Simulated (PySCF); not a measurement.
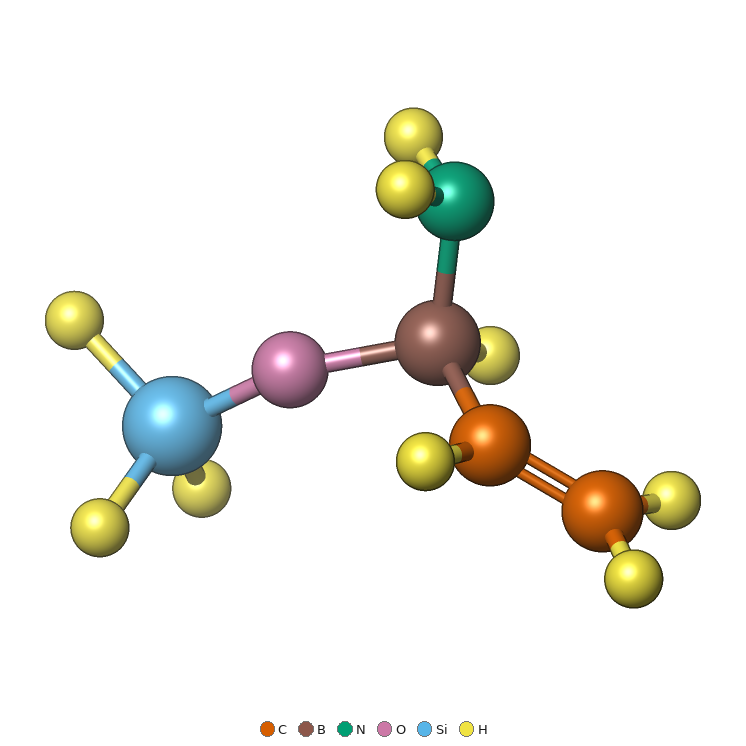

The species has charge −1 and is a spin singlet. Computed geometry: GFN2-xTB optimisation. No frequency run is at hand to confirm it as a minimum. Level of theory: CAM-B3LYP/def2-SVPD, gas phase (PySCF 2.14.0).

Computed properties:

The species is C2H9BNOSi(-) (`C=C[B@H-](N)O[SiH3]`).
- HOMO energy (Kohn–Sham orbital): −3.37 eV
- mean static polarisability: 91.2 bohr³

The geometry is semi-empirical. Around B, Si such bond lengths and angles can be off by a tenth of an ångström or more and by several degrees, and values that hang on the shape move with them.

Run time: the TDDFT CAM-B3LYP/def2-SVPD run behind this (15 atoms in its input) took 28 s (wall time) on one thread (processor not recorded).
